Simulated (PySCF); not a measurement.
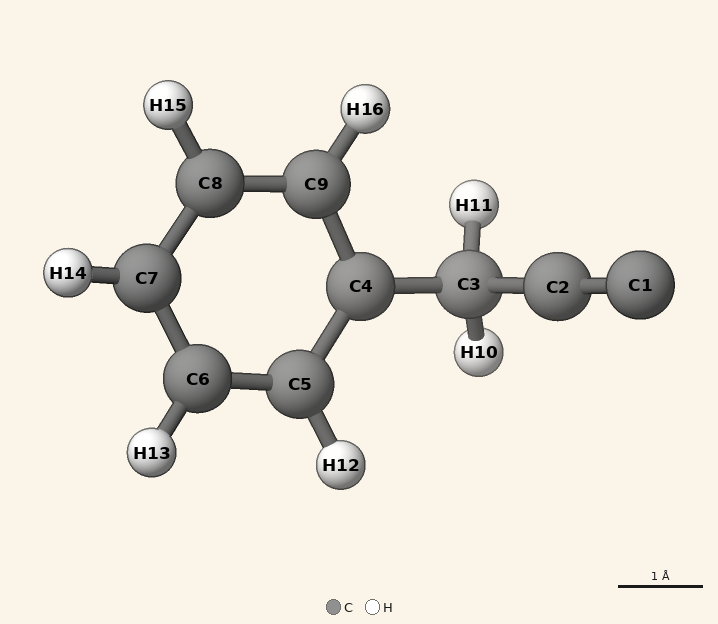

The atoms are numbered. State: charge −1, singlet. Geometry: a frame of a GFN2-xTB molecular-dynamics simulation, not a minimum.

Give these bond angles: C2–C3–H10, C3–C4–C5, C4–C3–H11, C4–C5–C6, C4–C9–H16, C5–C4–C9, C5–C6–C7, C6–C5–H12, C6–C7–C8, C6–C7–H14, C7–C8–H15, C8–C7–H14.

```
    angle  degrees
C2–C3–H10    113.7
 C3–C4–C5    125.6
C4–C3–H11    107.5
 C4–C5–C6    121.8
C4–C9–H16    121.0
 C5–C4–C9    116.6
 C5–C6–C7    119.8
C6–C5–H12    120.0
 C6–C7–C8    117.6
C6–C7–H14    120.5
C7–C8–H15    113.7
C8–C7–H14    120.9
```

Timing: the PBE0/pcSseg-1 NMR shielding run behind this (16 atoms in its input) took 68 s of wall time on one thread (processor not recorded).
